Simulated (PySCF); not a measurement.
# C₅H₁₂Si₂: runs on many settings

Aim: see how C₅H₁₂Si₂ (`CC(C)[SiH2]C#C[SiH3]`) answers to the choice of functional, basis, grid and SCF options.

Computed with PySCF 2.14.0, with density-fitted response routines of our own, on a single molecule in the gas phase. Atoms count from 0, in the outputs and in this text.

## Step 1: The molecule as given

19 atoms, charge 0, multiplicity 1; geometry from: GFN2-xTB.

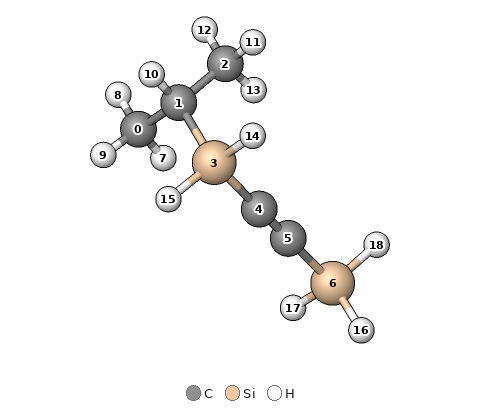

The starting geometry (carbon grey, silicon light orange, hydrogen white), atoms numbered.

## Step 2: Shielding tensors: PBE0/pcSseg-1

The job: settings as JSON, then the geometry in Å.

```
{"job": {"kind": "nmr", "xc": "PBE0", "basis": "pcSseg-1"}, "charge": 0, "multiplicity": 1}
C     -1.646629     1.374866    -0.388063
C     -1.777914    -0.146391    -0.396241
C     -1.869435    -0.670819     1.034670
Si    -0.328719    -0.962534    -1.342291
C      1.229314    -0.510112    -0.451016
C      2.225759    -0.192840     0.160939
Si     3.749466     0.287110     1.091989
H     -0.721600     1.674650     0.101915
H     -2.478641     1.830437     0.149479
H     -1.638896     1.771252    -1.401736
H     -2.715799    -0.398283    -0.905595
H     -2.022350    -1.748249     1.046425
H     -2.700429    -0.203837     1.563546
H     -0.953129    -0.450163     1.579702
H     -0.477569    -2.423598    -1.334980
H     -0.263478    -0.444411    -2.715048
H      4.908011    -0.308109     0.420983
H      3.844938     1.749876     1.092397
H      3.627296    -0.219594     2.462001
```

Level: GIAO PBE0/pcSseg-1 NMR shielding, non-relativistic, gas phase.

On the command line:

```bash
> OMP_NUM_THREADS=1 python probes_run.py task.json out
```

This one command runs all jobs of the session in turn.

The log of the run:

```text
coarse grid: 16120 points
cycle   1  E = -776.0455172732  dE =  3.404e-01  |g| = 4.813e-01  |ddm| = 3.836e+00
cycle   2  E = -776.0268891041  dE =  1.863e-02  |g| = 5.439e-01  |ddm| = 1.055e+00
cycle   3  E = -776.1068240253  dE = -7.993e-02  |g| = 5.759e-02  |ddm| = 5.803e-01
cycle   4  E = -776.1069902759  dE = -1.663e-04  |g| = 5.220e-02  |ddm| = 7.934e-02
cycle   5  E = -776.1076460801  dE = -6.558e-04  |g| = 1.260e-02  |ddm| = 4.240e-02
cycle   6  E = -776.1076838448  dE = -3.776e-05  |g| = 3.243e-03  |ddm| = 1.151e-02
cycle   7  E = -776.1076865282  dE = -2.683e-06  |g| = 3.944e-04  |ddm| = 3.206e-03
final grid: 144360 points
cycle   8  E = -776.1502976063  dE = -3.064e-05  |g| = 7.677e-03  |ddm| = 2.941e-02
cycle   9  E = -776.1502902807  dE =  7.326e-06  |g| = 9.304e-03  |ddm| = 1.494e-02
cycle  10  E = -776.1503130473  dE = -2.277e-05  |g| = 8.069e-04  |ddm| = 8.350e-03
cycle  11  E = -776.1503131472  dE = -9.987e-08  |g| = 4.832e-04  |ddm| = 8.925e-04
cycle  12  E = -776.1503132025  dE = -5.528e-08  |g| = 1.359e-04  |ddm| = 3.992e-04
cycle  13  E = -776.1503132070  dE = -4.530e-09  |g| = 2.833e-05  |ddm| = 1.197e-04
cycle  14  E = -776.1503132072  dE = -1.928e-10  |g| = 3.770e-06  |ddm| = 3.389e-05
converged SCF energy = -776.1503132072

GIAO shielding tensors (ppm)
atom      isotropic    diamagn.    paramagn.     s11        s22        s33       span
  0 C      166.069     249.365     -83.296    150.632    160.431    187.145     36.513
  1 C      169.974     252.639     -82.664    166.358    170.754    172.811      6.454
  2 C      166.098     249.178     -83.080    150.639    160.507    187.147     36.508
  3 Si     406.290     882.651    -476.360    378.189    383.833    456.850     78.661
  4 C       69.232     264.821    -195.589    -29.805    -24.982    262.483    292.288
  5 C       72.976     264.741    -191.765    -23.590    -21.298    263.815    287.404
  6 Si     449.130     881.891    -432.761    442.809    443.406    461.176     18.367
  7 H       30.407      33.093      -2.686     25.941     30.162     35.118      9.177
  8 H       30.525      30.754      -0.229     26.188     27.971     37.417     11.229
  9 H       30.474      31.110      -0.636     25.941     27.867     37.613     11.672
 10 H       30.643      31.409      -0.766     26.448     28.239     37.243     10.796
 11 H       30.478      30.909      -0.431     25.942     27.874     37.618     11.676
 12 H       30.530      30.635      -0.105     26.191     27.975     37.422     11.231
 13 H       30.410      32.935      -2.525     25.944     30.166     35.122      9.178
 14 H       27.348      29.843      -2.496     23.863     25.440     32.740      8.876
 15 H       27.347      29.889      -2.542     23.861     25.438     32.742      8.881
 16 H       27.467      27.747      -0.281     23.903     25.804     32.693      8.790
 17 H       27.465      29.099      -1.634     23.895     26.159     32.341      8.446
 18 H       27.465      29.035      -1.570     23.894     26.164     32.337      8.443
```

Wall time 32 s (1 thread of Arm Neoverse V2, shared host); peak memory 0.9 GiB.

The references, computed at this level on geometries of the same kind, shield at (ppm): 1H TMS 31.72, 13C TMS 186.9, 29Si TMS 349.2. Their shielding less the atom's gives the shift. The references are single molecules in the gas phase. Atoms listed in one row are averaged.

```
                    atoms                          environment  σ (ppm)  δ (ppm)  δ scaled to CDCl3
                       C4                        alkyne carbon     69.2    117.7              113.0
                       C5                        alkyne carbon     73.0    113.9              109.3
                   C0, C2                        methyl carbon    166.1     20.8               18.4
                       C1                  sp3 CH bonded to Si    170.0     17.0               14.6
                 H14, H15  hydrogen on a silicon bonded to 2 C    27.35     4.37                  –
            H16, H17, H18    hydrogen on a silicon bonded to C    27.47     4.25                  –
H7, H8, H9, H11, H12, H13          hydrogen on a methyl carbon    30.47     1.25               1.28
                      H10   hydrogen on an sp3 CH bonded to Si    30.64     1.07               1.12
                      Si3           silicon bonded to 2 C, 2 H    406.3    -57.1                  –
                      Si6             silicon bonded to C, 3 H    449.1   -100.0                  –
```

The scaled column applies a straight-line fit of computed shieldings to shifts measured in CDCl3 (root-mean-square error 0.16 ppm for H, 1.9 ppm for C).

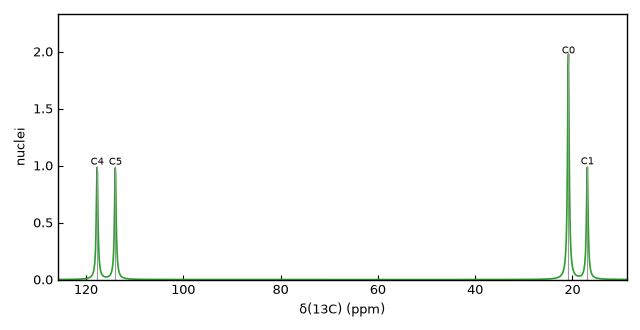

13C lines at the computed shifts, without couplings. Lines are broadened to a width of 0.40 ppm (Lorentzian).

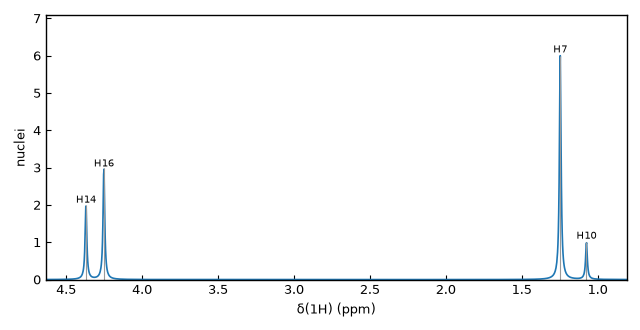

1H lines at the computed shifts, without couplings. Lines are broadened to a width of 0.01 ppm (Lorentzian).

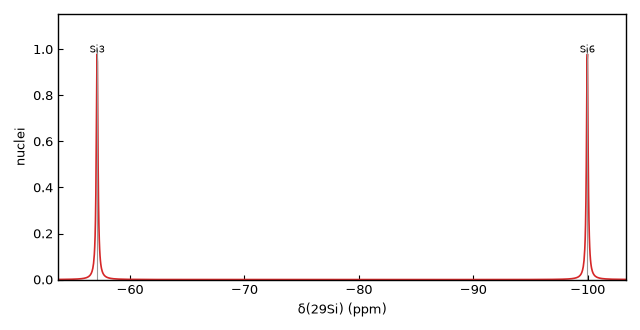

29Si lines at the computed shifts, without couplings. Lines are broadened to a width of 0.17 ppm (Lorentzian).

The run also stored atomic charges by several schemes (e):

```
 atoms  Mulliken    IAO  Hirshfeld  ESP fit
C0, C2     -0.24  -0.41      -0.12    -0.48
    C1     -0.61  -0.35      -0.10     0.26
   Si3      0.68   0.76       0.36     0.22
    C4     -0.24  -0.31      -0.14    -0.10
    C5     -0.33  -0.31      -0.15    -0.26
   Si6      0.52   0.63       0.34     0.44
```

Mulliken charges:

C0 -0.24; C1 -0.61; C2 -0.24; Si3 0.68; C4 -0.24; C5 -0.33; Si6 0.52; H7 0.12; H8 0.11; H9 0.12; H10 0.14; H11 0.12; H12 0.11; H13 0.12; H14 -0.08; H15 -0.08; H16 -0.08; H17 -0.08; H18 -0.08

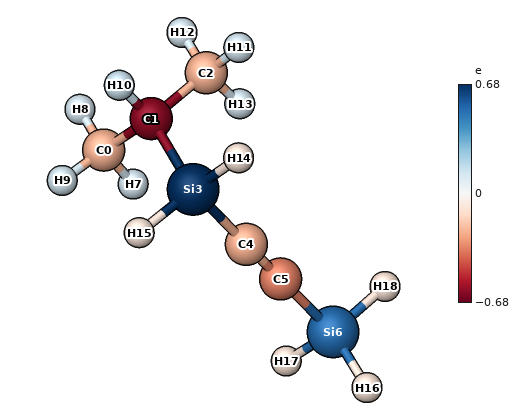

Mulliken charges, as colours on the atoms.

Mayer bond orders: C0–C1 1.02, C1–C2 1.02, C1–Si3 0.90, Si3–C4 0.92, C4–C5 2.49, C5–Si6 0.97.

## Step 3: TDDFT and polarisability: PBE0/def2-SVPD

The job, as its differences from that of step 2:

```diff
@@ -1,2 +1,2 @@
-{"job": {"kind": "nmr", "xc": "PBE0", "basis": "pcSseg-1"}, "charge": 0, "multiplicity": 1}
+{"job": {"kind": "uv", "xc": "PBE0", "basis": "def2-SVPD", "nstates": 6, "ntriplets": 2}, "charge": 0, "multiplicity": 1}
 C     -1.646629     1.374866    -0.388063
```

Method: TDDFT PBE0/def2-SVPD, vertical, gas phase, core orbitals frozen in the response.

The log of the run:

```text
coarse grid: 16120 points
cycle   1  E = -775.7213661895  dE =  2.923e-01  |g| = 4.547e-01  |ddm| = 7.977e+00
cycle   2  E = -775.7028444072  dE =  1.852e-02  |g| = 5.167e-01  |ddm| = 2.108e+00
cycle   3  E = -775.7786440156  dE = -7.580e-02  |g| = 5.875e-02  |ddm| = 9.094e-01
cycle   4  E = -775.7788362732  dE = -1.923e-04  |g| = 5.395e-02  |ddm| = 1.847e-01
cycle   5  E = -775.7795526425  dE = -7.164e-04  |g| = 1.270e-02  |ddm| = 9.073e-02
cycle   6  E = -775.7795936057  dE = -4.096e-05  |g| = 2.939e-03  |ddm| = 2.703e-02
cycle   7  E = -775.7795958455  dE = -2.240e-06  |g| = 4.820e-04  |ddm| = 6.344e-03
final grid: 144360 points
cycle   8  E = -775.8823880826  dE = -3.237e-05  |g| = 7.303e-03  |ddm| = 1.411e-01
cycle   9  E = -775.8823810960  dE =  6.987e-06  |g| = 8.896e-03  |ddm| = 2.641e-02
cycle  10  E = -775.8824025836  dE = -2.149e-05  |g| = 7.928e-04  |ddm| = 1.294e-02
cycle  11  E = -775.8824027065  dE = -1.229e-07  |g| = 4.082e-04  |ddm| = 1.726e-03
cycle  12  E = -775.8824027461  dE = -3.963e-08  |g| = 1.294e-04  |ddm| = 7.825e-04
cycle  13  E = -775.8824027503  dE = -4.208e-09  |g| = 2.738e-05  |ddm| = 2.414e-04
cycle  14  E = -775.8824027505  dE = -2.033e-10  |g| = 4.592e-06  |ddm| = 7.060e-05
converged SCF energy = -775.8824027505

Static polarisability (au): isotropic 115.631, principal 96.794 104.046 146.054

Singlet excitations
state   eV       nm        f      main configurations
  1   5.6436    219.7   0.00001   H-1->L 0.51, H->L+1 0.38
  2   5.8658    211.4   0.01420   H->L 0.49, H-1->L+1 0.42
  3   5.8696    211.2   0.00413   H->L+1 0.46, H-1->L 0.45
  4   6.8389    181.3   0.27400   H-2->L 0.46, H->L 0.36, H-1->L+1 0.14
  5   6.9559    178.2   0.00241   H-2->L+1 0.84, H->L+1 0.14
  6   7.2332    171.4   0.00384   H->L+2 0.93

Triplet excitations (Tamm-Dancoff, eV): 4.6218 5.0462
```

It took 53 s on 1 thread of Arm Neoverse V2, shared host; peak memory 0.97 GiB.

Frontier orbitals and where they lie:

```
orbital     eV                        atoms
 HOMO−3  -9.55    C2 22 %, C1 20 %, C0 20 %
 HOMO−2  -8.62    C4 21 %, C5 17 %, C1 15 %
 HOMO−1  -8.05    C5 37 %, C4 37 %, Si3 7 %
   HOMO  -7.84    C5 23 %, C4 22 %, C1 18 %
   LUMO  -0.49   C5 25 %, C4 25 %, Si6 14 %
 LUMO+1  -0.38   C5 27 %, C4 27 %, Si6 16 %
 LUMO+2   0.42  Si6 31 %, C5 11 %, Si3 10 %
```

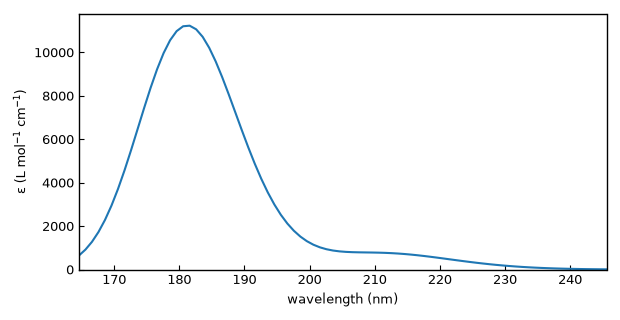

Absorption spectrum: each of the 6 states is a Gaussian band of 0.4 eV half-width at 1/e. Beyond the last state computed it falls off for lack of states.

Further results of this job:

```
           property  computed
  dipole moment (D)      0.68
polarisability (Å³)     17.13
 HOMO–LUMO gap (eV)      7.34
      −ε(HOMO) (eV)      7.84
```

(Part 1 of 2 ends here.)
